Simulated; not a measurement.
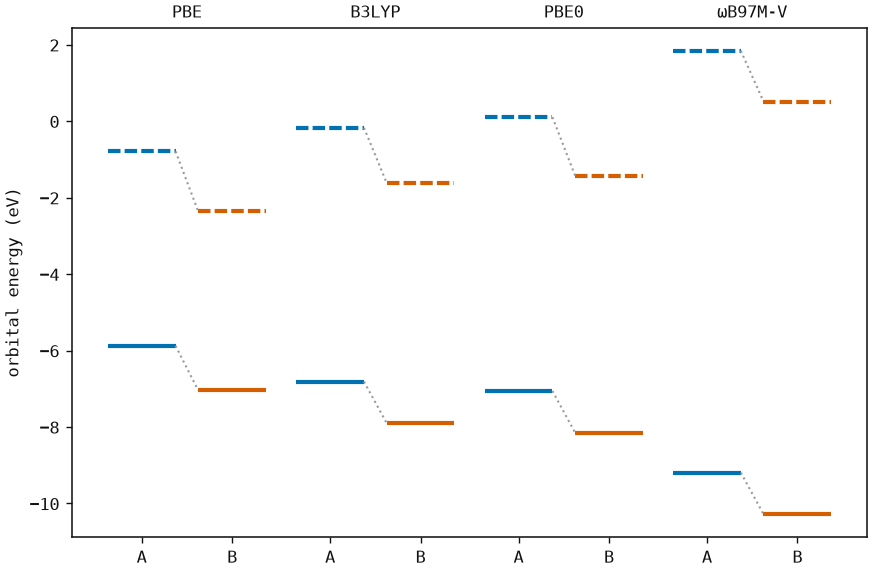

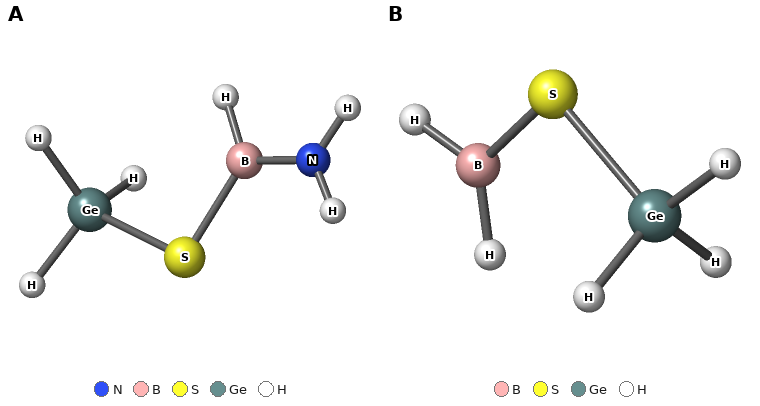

One change: A, BGeNH₆S (SMILES NB[S][GeH3]), becomes B, BGeH₅S (SMILES B[S][GeH3]). NH₂ on B is replaced by H. HOMO (solid) and LUMO (dashed) computed in def2-TZVPP at PBE0-D4/def2-TZVP geometries, both minima by their frequencies, gas phase. Empty levels above zero depend strongly on the basis.

What does the change do to HOMO and LUMO?

PBE: the HOMO falls by 1.16 eV, the LUMO falls by 1.57 eV, and the separation goes from 5.09 to 4.68 eV. B3LYP: the HOMO falls by 1.08 eV, the LUMO falls by 1.44 eV, and the separation goes from 6.64 to 6.29 eV. PBE0: the HOMO falls by 1.09 eV, the LUMO falls by 1.53 eV, and the separation goes from 7.16 to 6.72 eV. ωB97M-V: the HOMO falls by 1.09 eV, the LUMO falls by 1.33 eV, and the separation goes from 11.04 to 10.80 eV.

Do the functionals agree on the effect?

They agree on the direction for both levels; the HOMO shift lies between −1.16 and −1.08 eV and the LUMO shift between −1.57 and −1.33 eV, while the separations themselves differ by up to 6.1 eV between functionals.

Note: one conformer of each flexible molecule.
